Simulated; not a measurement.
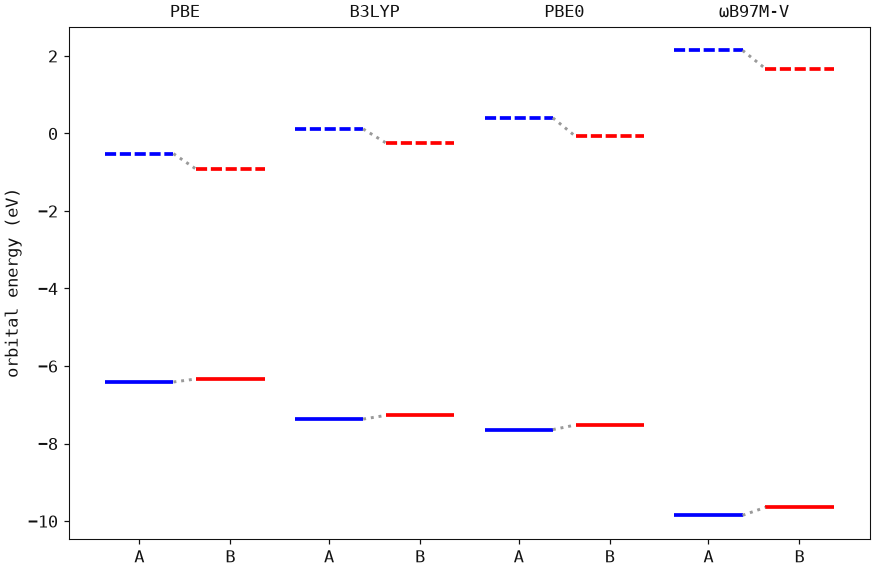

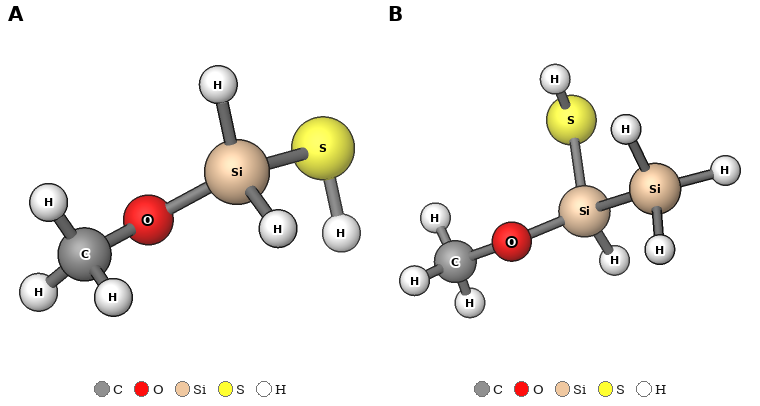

One change: A, CH₆OSSi (SMILES CO[SiH2]S), becomes B, CH₈OSSi₂ (SMILES CO[Si@H]([SiH3])S). H on Si is replaced by SiH₃. HOMO (solid) and LUMO (dashed) computed in def2-TZVPP at PBE0-D4/def2-TZVP geometries, both minima by their frequencies, gas phase. Empty levels above zero depend strongly on the basis.

### What does the change do to HOMO and LUMO?

PBE: the HOMO rises by 0.08 eV, the LUMO falls by 0.40 eV, and the separation goes from 5.89 to 5.41 eV. B3LYP: the HOMO rises by 0.10 eV, the LUMO falls by 0.36 eV, and the separation goes from 7.48 to 7.03 eV. PBE0: the HOMO rises by 0.12 eV, the LUMO falls by 0.48 eV, and the separation goes from 8.04 to 7.44 eV. ωB97M-V: the HOMO rises by 0.21 eV, the LUMO falls by 0.47 eV, and the separation goes from 11.99 to 11.32 eV.

### Do the functionals agree on the effect?

They agree on the direction for both levels; the HOMO shift lies between 0.08 and 0.21 eV and the LUMO shift between −0.48 and −0.36 eV, while the separations themselves differ by up to 6.1 eV between functionals.

Known limits of this run: one conformer of each flexible molecule.
